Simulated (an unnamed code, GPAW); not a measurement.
# BaS (001), 8 units in an electric field, part 2 of 3

How does BaS (001), 8 units screen a perpendicular field?

GPAW 26.7.0 and the unnamed code; unnamed-code plane waves; layer without images along its normal, relaxation of atoms and in-plane cell; PAW set soft_1 (the session's first sound run).

So far. Step 2 (Relaxation): The relaxation lowered the energy of the cell by 0.0148 eV.

**3. Plane waves, PBE**

With the geometry fixed, the planar mean of the potential gives the vacuum level on each side.

This step: GPAW, PAW setups; slab in vacuum (GPAW 26.7.0).

The cell differs from the one that the last finished run ended in (c 68.530 → 40.434 Å).

File run.py:

```python
import json
import numpy as np
from ase import Atoms
from gpaw import GPAW, PW

slab = Atoms(
    ['Ba', 'S', 'Ba', 'S', 'Ba', 'S', 'Ba', 'S', 'Ba', 'S', 'Ba', 'S', 'Ba', 'S', 'Ba', 'S'],
    positions=[
        [2.26018, 2.26018, 9.00563],
        [-0.00000, 0.00000, 9.00000],
        [-0.00000, -0.00000, 12.15727],
        [2.26018, 2.26018, 12.14645],
        [2.26018, 2.26018, 15.38463],
        [-0.00000, -0.00000, 15.39094],
        [-0.00000, -0.00000, 18.60699],
        [2.26018, 2.26018, 18.60371],
        [2.26018, 2.26018, 21.82650],
        [0.00000, -0.00000, 21.82977],
        [0.00000, 0.00000, 25.04885],
        [2.26018, 2.26018, 25.04255],
        [2.26018, 2.26018, 28.27621],
        [0.00000, -0.00000, 28.28704],
        [0.00000, -0.00000, 31.42785],
        [2.26018, 2.26018, 31.43348]],
    cell=[[4.52036, -0.0, 0.0], [-0.0, 4.52036, 0.0], [0.0, 0.0, 40.4335]],
    pbc=[True, True, False])

slab.calc = GPAW(mode=PW(400), xc='PBE', kpts={'size': (6, 6, 1), 'gamma': True},
                 occupations={'name': 'fermi-dirac', 'width': 0.05}, nbands='160%',
                 convergence={'density': 1e-05}, maxiter=200,
                 poissonsolver={'dipolelayer': 'xy'},
                 symmetry={'tolerance': 1e-3}, txt='slab.txt')
result = {}
energy = slab.get_potential_energy()
fermi = slab.calc.get_fermi_level()
v = slab.calc.get_electrostatic_potential().mean((0, 1)) - fermi
n = slab.calc.get_pseudo_density().mean((0, 1))
L = slab.cell[2, 2]
z = np.arange(len(v)) * L / len(v)
low, high = slab.positions[:, 2].min(), slab.positions[:, 2].max()
below, above = np.interp([low - 6.8, high + 6.8], z, v)
slopes = [np.interp(x, z, np.gradient(v, z)) for x in (low - 6.8, high + 6.8)]
eps = np.array([[slab.calc.get_eigenvalues(k, s) for k in range(len(slab.calc.get_ibz_k_points()))]
                for s in range(slab.calc.get_number_of_spins())]) - fermi
top, bottom = eps[eps < 0].max(), eps[eps > 0].min()
dipole = slab.get_dipole_moment()[2]
print(f'energy {energy:.4f} eV, Fermi level {fermi:.4f} eV, dipole {dipole:.5f} e A')
print(f'potential 6.8 A off the faces, from the Fermi level: lower {below:.4f} eV, upper {above:.4f} eV')
print(f'slope of the potential there: lower {slopes[0]:.5f}, upper {slopes[1]:.5f} eV/A')
print(f'nearest levels on the mesh: {top:.4f} and {bottom:.4f} eV')
print('magnetic moment', round(slab.get_magnetic_moment(), 3))
result.update(energy=energy, fermi=fermi, dipole=dipole, below=below, above=above, slopes=slopes, edges=[top, bottom],
              z=z.tolist(), v=v.tolist(), n=n.tolist(), positions=slab.positions.tolist(),
              forces=slab.get_forces(apply_constraint=False).tolist(), moments=slab.get_magnetic_moments().tolist())
json.dump(result, open('result.json', 'w'))
```

Started as:

```sh
> OMP_NUM_THREADS=1 OPENBLAS_NUM_THREADS=1 python run.py
```

What it wrote:

```text
energy -80.4654 eV, Fermi level 2.6577 eV, dipole -0.00003 e A
potential 6.8 A off the faces, from the Fermi level: lower 3.1620 eV, upper 3.1626 eV
slope of the potential there: lower -0.00001, upper 0.00001 eV/A
nearest levels on the mesh: -1.0267 and 0.9799 eV
magnetic moment 0.0
```

This step gave:

```yaml
dipole_along_the_normal: -2.70e-5 e·Å
levels_nearest_the_fermi_level_on_the_mesh: -1.027, 0.9799 eV from the Fermi level
upper_work_function: 3.163 eV
lower_work_function: 3.162 eV
upper_ionisation_energy: 4.189 eV
```

The electrostatic potential energy of an electron (without an applied field's), less the Fermi level, planar mean oscillates, so the rows of the table below give means over windows of 3.21 Å about each position, cut where the curve ends. Its maxima inside the range that stand out by 2 % of the span (Å: eV): 10.5: 2.07, 13.8: 2.08, 17.0: 2.12, 20.2: 2.10, 23.4: 2.12, 26.7: 2.06, 29.8: 2.11. Its minima: 9.0: -22.9, 12.1: -22.6, 15.4: -23.0, 18.6: -23.1, 21.8: -23.1, 25.1: -22.3, 28.2: -22.9, 31.4: -22.9.

Electrostatic potential energy of an electron (without an applied field's), less the Fermi level, planar mean against z; means over each step:

| z (Å) | electrostatic potential energy of an electron (without an applied field's), less the Fermi level, planar mean (eV) |
| --- | --- |
| 1.60 | 3.16 |
| 4.81 | 3.15 |
| 8.02 | -5.02 |
| 11.23 | -6.09 |
| 14.44 | -5.97 |
| 17.65 | -5.98 |
| 20.86 | -5.95 |
| 24.07 | -6.02 |
| 27.28 | -5.96 |
| 30.49 | -6.09 |
| 33.70 | 2.26 |
| 36.91 | 3.16 |
| 40.12 | 3.16 |

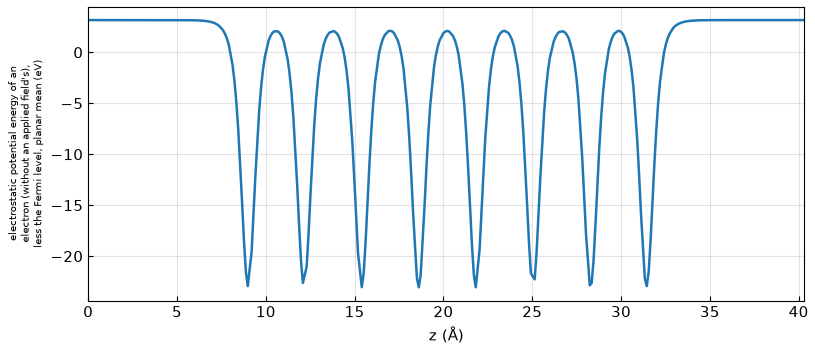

Electrostatic potential energy of an electron (without an applied field's), less the Fermi level, planar mean against z.

The pseudo valence density, planar mean oscillates, so the rows of the table below give means over windows of 5 Å about each position, cut where the curve ends. Its first 14 maxima inside the range that stand out by 2 % of the span (Å: e/Å³): 8.6: 0.423, 9.4: 0.433, 11.8: 0.436, 12.4: 0.428, 15.0: 0.431, 15.8: 0.425, 18.2: 0.430, 19.0: 0.427, 21.4: 0.427, 22.2: 0.430, 24.6: 0.425, 25.5: 0.431, 28.0: 0.428, 28.7: 0.436. Its first 14 minima: 9.0: 0.373, 10.5: 0.0569, 12.2: 0.375, 13.7: 0.0487, 15.4: 0.373, 16.9: 0.0509, 18.6: 0.373, 20.1: 0.0509, 21.8: 0.373, 23.5: 0.0509, 25.0: 0.373, 26.7: 0.0487, 28.2: 0.375, 30.0: 0.0569.

The pseudo valence density, planar mean by z; means over each step:

| z (Å) | pseudo valence density, planar mean (e/Å³) |
| --- | --- |
| 0 | 0 |
| 5 | 0.00236 |
| 10 | 0.261 |
| 15 | 0.214 |
| 20 | 0.281 |
| 25 | 0.201 |
| 30 | 0.286 |
| 35 | 0.00828 |
| 40 | 0 |

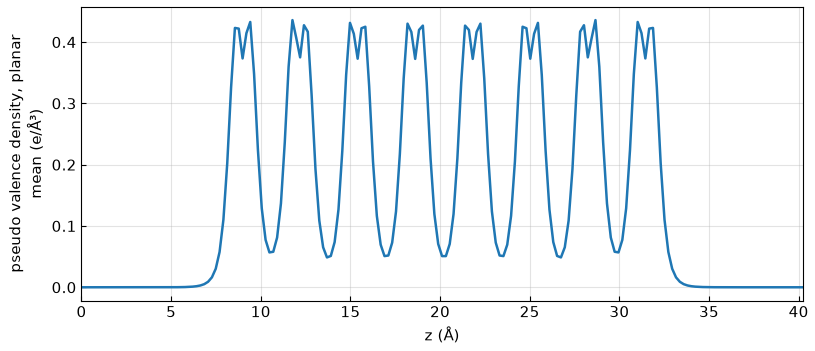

Pseudo valence density, planar mean against z.

The layer is gapped, so the Fermi level lies somewhere inside the gap, set by smearing and numerics, and these work functions are no property of the material; the band edges below the vacuum level are. The potential is flat to 6.1e-6 eV/Å where it is read, so the vacuum is wide enough. The geometry is the other program's minimum; here the largest force on a free atom is 0.031 eV/Å.

**4. Field on**

A uniform field along the normal polarises the slab; the atoms stay fixed, so this is the electronic response alone.

run.py, as its differences from that of step 3:

```diff
@@ -4,2 +4,3 @@
 from gpaw import GPAW, PW
+from gpaw.external import ConstantElectricField
 
@@ -31,2 +32,3 @@
                  poissonsolver={'dipolelayer': 'xy'},
+                 external=ConstantElectricField(-0.2, [0, 0, 1]),
                  symmetry={'tolerance': 1e-3}, txt='slab.txt')
```

What it wrote:

```text
energy -80.5127 eV, Fermi level 2.7641 eV, dipole -0.47282 e A
potential 6.8 A off the faces, from the Fermi level: lower 0.9672 eV, upper 5.1543 eV
slope of the potential there: lower -0.00000, upper 0.00002 eV/A
nearest levels on the mesh: -0.6879 and 0.6529 eV
magnetic moment 0.0
```

This step gave:

- dipole along the normal: -0.4728 e·Å
- levels nearest the Fermi level on the mesh: -0.6879, 0.6529 eV from the Fermi level
- potential below the slab, the applied field's own ramp left out: 0.9672 eV from the Fermi level
- potential above the slab, the applied field's own ramp left out: 5.154 eV from the Fermi level

The electrostatic potential energy of an electron (without an applied field's), less the Fermi level, planar mean oscillates, so the rows of the table below give means over windows of 3.21 Å about each position, cut where the curve ends. Its maxima inside the range that stand out by 2 % of the span (Å: eV): 10.5: 0.417, 13.8: 0.956, 17.0: 1.50, 20.2: 1.99, 23.4: 2.52, 26.7: 2.98, 29.8: 3.54, 38.4: 5.15. Its minima: 9.0: -24.9, 12.1: -24.0, 15.4: -23.9, 18.6: -23.4, 21.8: -22.9, 25.1: -21.6, 28.2: -21.7, 31.4: -21.3.

The electrostatic potential energy of an electron (without an applied field's), less the Fermi level, planar mean by z; means over each step:

| z (Å) | electrostatic potential energy of an electron (without an applied field's), less the Fermi level, planar mean (eV) |
| --- | --- |
| 1.60 | 1.09 |
| 4.81 | 0.961 |
| 8.02 | -7.06 |
| 11.23 | -7.63 |
| 14.44 | -6.99 |
| 17.65 | -6.49 |
| 20.86 | -5.95 |
| 24.07 | -5.52 |
| 27.28 | -4.95 |
| 30.49 | -4.55 |
| 33.70 | 4.21 |
| 36.91 | 5.15 |
| 40.12 | 5.04 |

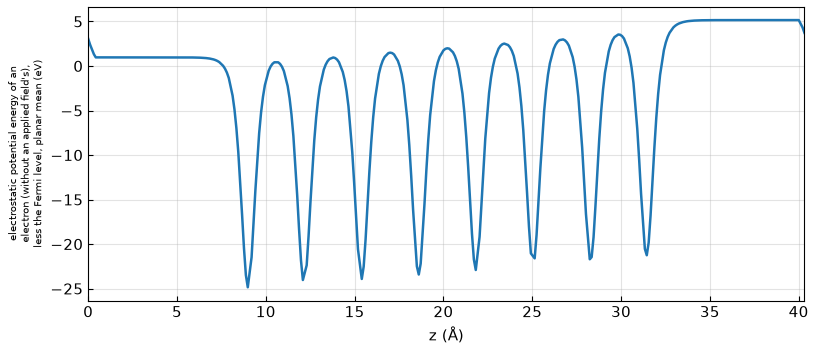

Electrostatic potential energy of an electron (without an applied field's), less the Fermi level, planar mean against z.

Force by atom:

| atom | x (eV/Å) | y (eV/Å) | z (eV/Å) | size |
| --- | --- | --- | --- | --- |
| Ba1 | 0.000 | 0.000 | -0.132 | 0.132 |
| S2 | 0.000 | 0.000 | 0.073 | 0.073 |
| Ba3 | 0.000 | 0.000 | -0.097 | 0.097 |
| S4 | 0.000 | 0.000 | 0.109 | 0.109 |
| Ba5 | 0.000 | 0.000 | -0.108 | 0.108 |
| S6 | 0.000 | 0.000 | 0.108 | 0.108 |
| Ba7 | 0.000 | 0.000 | -0.107 | 0.107 |
| S8 | 0.000 | 0.000 | 0.107 | 0.107 |
| Ba9 | 0.000 | 0.000 | -0.106 | 0.106 |
| S10 | 0.000 | 0.000 | 0.108 | 0.108 |
| Ba11 | 0.000 | 0.000 | -0.105 | 0.105 |
| S12 | 0.000 | 0.000 | 0.107 | 0.107 |
| Ba13 | 0.000 | 0.000 | -0.109 | 0.109 |
| S14 | 0.000 | 0.000 | 0.102 | 0.102 |
| Ba15 | 0.000 | 0.000 | -0.077 | 0.077 |
| S16 | 0.000 | 0.000 | 0.135 | 0.135 |

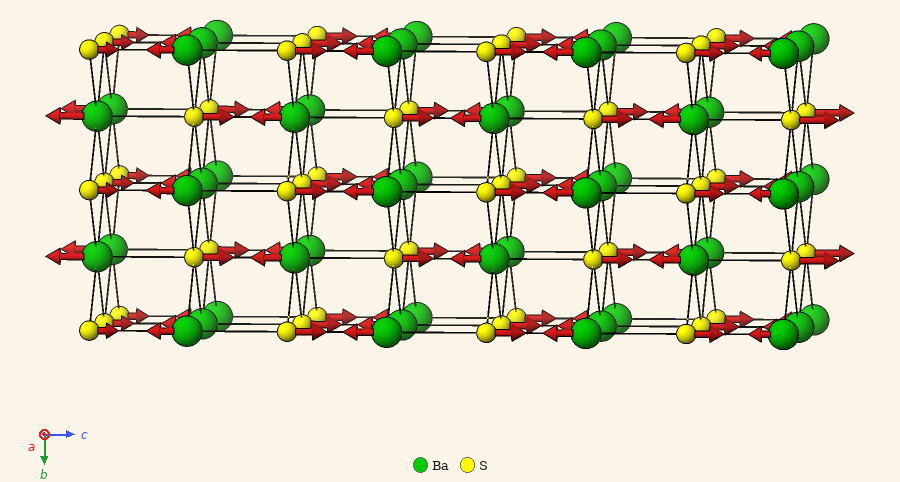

Force as arrows, the longest 0.135 eV/Å. 2×2×1 cells are drawn. Some periodic images of atoms are drawn too.

The dipole is now -0.473 e Å, against -2.7e-5 in the run without a field.

**5. In a field**

run.py, as its differences from that of step 4:

```diff
@@ -32,3 +32,3 @@
                  poissonsolver={'dipolelayer': 'xy'},
-                 external=ConstantElectricField(-0.2, [0, 0, 1]),
+                 external=ConstantElectricField(-0.1, [0, 0, 1]),
                  symmetry={'tolerance': 1e-3}, txt='slab.txt')
```

What it wrote:

```text
energy -80.4772 eV, Fermi level 2.7237 eV, dipole -0.23629 e A
potential 6.8 A off the faces, from the Fermi level: lower 2.0512 eV, upper 4.1438 eV
slope of the potential there: lower -0.00000, upper 0.00001 eV/A
nearest levels on the mesh: -0.8697 and 0.8381 eV
magnetic moment 0.0
```

This step gave:

```yaml
dipole_along_the_normal: -0.2363 e·Å
levels_nearest_the_fermi_level_on_the_mesh: -0.8697, 0.8381 eV from the Fermi level
potential_below_the_slab_the_applied_field_s_own_ramp_left_out: 2.051 eV from the Fermi level
potential_above_the_slab_the_applied_field_s_own_ramp_left_out: 4.144 eV from the Fermi level
```

The electrostatic potential energy of an electron (without an applied field's), less the Fermi level, planar mean oscillates, so the rows of the table below give means over windows of 3.21 Å about each position, cut where the curve ends. Its maxima inside the range that stand out by 2 % of the span (Å: eV): 10.5: 1.23, 13.8: 1.51, 17.0: 1.79, 20.2: 2.03, 23.4: 2.30, 26.7: 2.51, 29.8: 2.81, 38.6: 4.14. Its minima: 9.0: -23.9, 12.1: -23.3, 15.4: -23.5, 18.6: -23.2, 21.8: -23.0, 25.1: -22.0, 28.2: -22.3, 31.4: -22.1.

Electrostatic potential energy of an electron (without an applied field's), less the Fermi level, planar mean against z; means over each step:

| z (Å) | electrostatic potential energy of an electron (without an applied field's), less the Fermi level, planar mean (eV) |
| --- | --- |
| 1.60 | 2.11 |
| 4.81 | 2.04 |
| 8.02 | -6.05 |
| 11.23 | -6.87 |
| 14.44 | -6.49 |
| 17.65 | -6.24 |
| 20.86 | -5.96 |
| 24.07 | -5.79 |
| 27.28 | -5.47 |
| 30.49 | -5.33 |
| 33.70 | 3.22 |
| 36.91 | 4.14 |
| 40.12 | 4.09 |

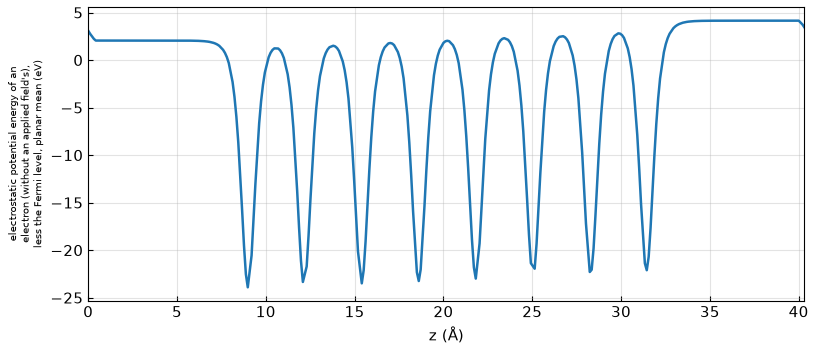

Electrostatic potential energy of an electron (without an applied field's), less the Fermi level, planar mean, plotted against z.

Force by atom:

| atom | x (eV/Å) | y (eV/Å) | z (eV/Å) | size |
| --- | --- | --- | --- | --- |
| Ba1 | 0.0000 | 0.0000 | -0.0780 | 0.0780 |
| S2 | 0.0000 | 0.0000 | 0.0212 | 0.0212 |
| Ba3 | 0.0000 | 0.0000 | -0.0457 | 0.0457 |
| S4 | 0.0000 | 0.0000 | 0.0564 | 0.0564 |
| Ba5 | 0.0000 | 0.0000 | -0.0553 | 0.0553 |
| S6 | 0.0000 | 0.0000 | 0.0549 | 0.0549 |
| Ba7 | 0.0000 | 0.0000 | -0.0544 | 0.0544 |
| S8 | 0.0000 | 0.0000 | 0.0539 | 0.0539 |
| Ba9 | 0.0000 | 0.0000 | -0.0531 | 0.0531 |
| S10 | 0.0000 | 0.0000 | 0.0551 | 0.0551 |
| Ba11 | 0.0000 | 0.0000 | -0.0521 | 0.0521 |
| S12 | 0.0000 | 0.0000 | 0.0540 | 0.0540 |
| Ba13 | 0.0000 | 0.0000 | -0.0579 | 0.0579 |
| S14 | 0.0000 | 0.0000 | 0.0501 | 0.0501 |
| Ba15 | 0.0000 | 0.0000 | -0.0267 | 0.0267 |
| S16 | 0.0000 | 0.0000 | 0.0833 | 0.0833 |

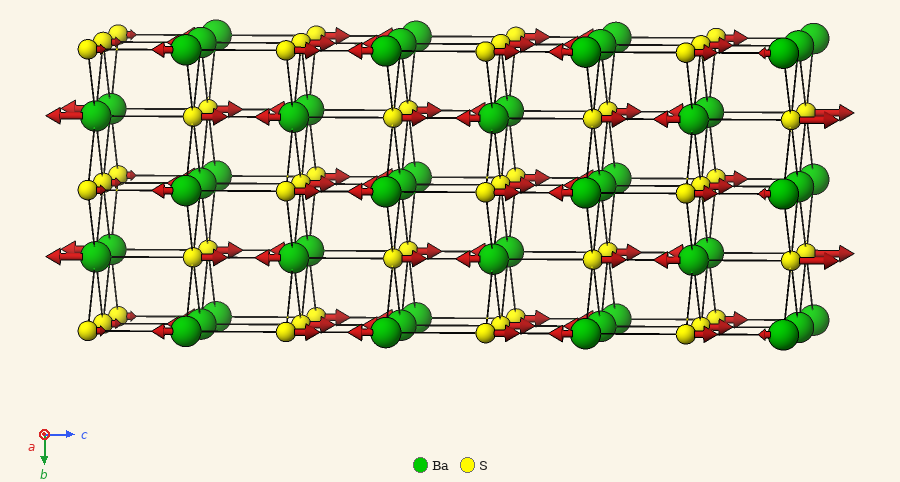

Force as arrows, the longest 0.0833 eV/Å. 2×2×1 cells are drawn. Some periodic images of atoms are drawn too.

The dipole is now -0.236 e Å, against -2.7e-5 in the run without a field.

**6. In a field**

run.py, as its differences from that of step 5:

```diff
@@ -32,3 +32,3 @@
                  poissonsolver={'dipolelayer': 'xy'},
-                 external=ConstantElectricField(-0.1, [0, 0, 1]),
+                 external=ConstantElectricField(-0.05, [0, 0, 1]),
                  symmetry={'tolerance': 1e-3}, txt='slab.txt')
```

What it wrote:

```text
energy -80.4683 eV, Fermi level 2.6903 eV, dipole -0.11810 e A
potential 6.8 A off the faces, from the Fermi level: lower 2.6071 eV, upper 3.6530 eV
slope of the potential there: lower -0.00000, upper 0.00001 eV/A
nearest levels on the mesh: -0.9478 and 0.9248 eV
magnetic moment 0.0
```

The electrostatic potential energy of an electron (without an applied field's), less the Fermi level, planar mean oscillates, so the rows of the table below give means over windows of 3.21 Å about each position, cut where the curve ends. Its maxima inside the range that stand out by 2 % of the span (Å: eV): 10.5: 1.65, 13.8: 1.80, 17.0: 1.96, 20.2: 2.06, 23.4: 2.21, 26.7: 2.29, 29.8: 2.46. Its minima: 9.0: -23.4, 12.1: -23.0, 15.4: -23.3, 18.6: -23.2, 21.8: -23.0, 25.1: -22.1, 28.2: -22.6, 31.4: -22.5.

Table of electrostatic potential energy of an electron (without an applied field's), less the Fermi level, planar mean by z; means over each step:

| z (Å) | electrostatic potential energy of an electron (without an applied field's), less the Fermi level, planar mean (eV) |
| --- | --- |
| 1.60 | 2.64 |
| 4.81 | 2.60 |
| 8.02 | -5.54 |
| 11.23 | -6.48 |
| 14.44 | -6.23 |
| 17.65 | -6.11 |
| 20.86 | -5.95 |
| 24.07 | -5.90 |
| 27.28 | -5.71 |
| 30.49 | -5.71 |
| 33.70 | 2.74 |
| 36.91 | 3.65 |
| 40.12 | 3.62 |

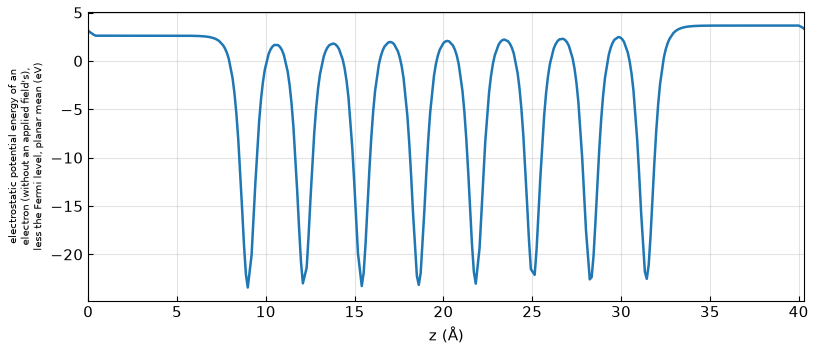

Electrostatic potential energy of an electron (without an applied field's), less the Fermi level, planar mean, plotted against z.

**7. In a field**

run.py, as its differences from that of step 6:

```diff
@@ -32,3 +32,3 @@
                  poissonsolver={'dipolelayer': 'xy'},
-                 external=ConstantElectricField(-0.05, [0, 0, 1]),
+                 external=ConstantElectricField(0.05, [0, 0, 1]),
                  symmetry={'tolerance': 1e-3}, txt='slab.txt')
```

What it wrote:

```text
energy -80.4683 eV, Fermi level 2.6902 eV, dipole 0.11809 e A
potential 6.8 A off the faces, from the Fermi level: lower 3.6530 eV, upper 2.6072 eV
slope of the potential there: lower -0.00001, upper 0.00000 eV/A
nearest levels on the mesh: -0.9477 and 0.9249 eV
magnetic moment 0.0
```

The electrostatic potential energy of an electron (without an applied field's), less the Fermi level, planar mean oscillates, so the rows of the table below give means over windows of 3.21 Å about each position, cut where the curve ends. Its maxima inside the range that stand out by 2 % of the span (Å: eV): 10.5: 2.42, 13.8: 2.31, 17.0: 2.21, 20.2: 2.06, 23.4: 1.96, 26.7: 1.77, 29.8: 1.70. Its minima: 9.0: -22.5, 12.1: -22.3, 15.4: -22.9, 18.6: -23.0, 21.8: -23.2, 25.1: -22.5, 28.2: -23.2, 31.4: -23.4.

The electrostatic potential energy of an electron (without an applied field's), less the Fermi level, planar mean by z; means over each step:

| z (Å) | electrostatic potential energy of an electron (without an applied field's), less the Fermi level, planar mean (eV) |
| --- | --- |
| 1.60 | 3.62 |
| 4.81 | 3.64 |
| 8.02 | -4.57 |
| 11.23 | -5.77 |
| 14.44 | -5.77 |
| 17.65 | -5.91 |
| 20.86 | -6.00 |
| 24.07 | -6.21 |
| 27.28 | -6.27 |
| 30.49 | -6.53 |
| 33.70 | 1.71 |
| 36.91 | 2.61 |
| 40.12 | 2.64 |

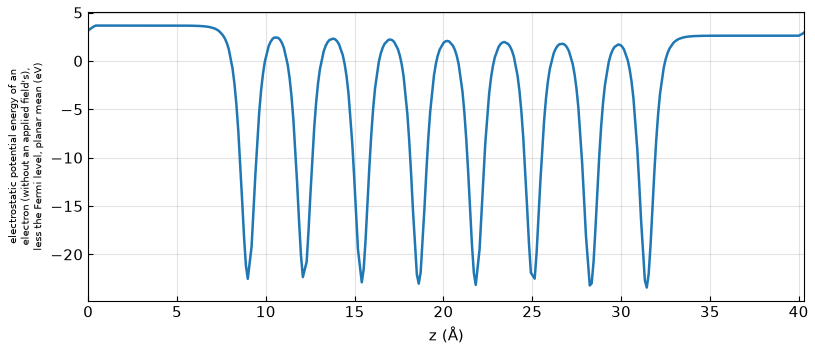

Electrostatic potential energy of an electron (without an applied field's), less the Fermi level, planar mean against z.

(Part 2 of 3 ends here.)

[Logs are printed without paths, hosts, clocks, repeated set-up lines and the standing remarks that a program may print on its own settings, such as how far it seeks lower states.]

[Hosts, paths, dates, database ids (printed as entryN), source tags and the programs' standing remarks are cut or masked in the printed files.]
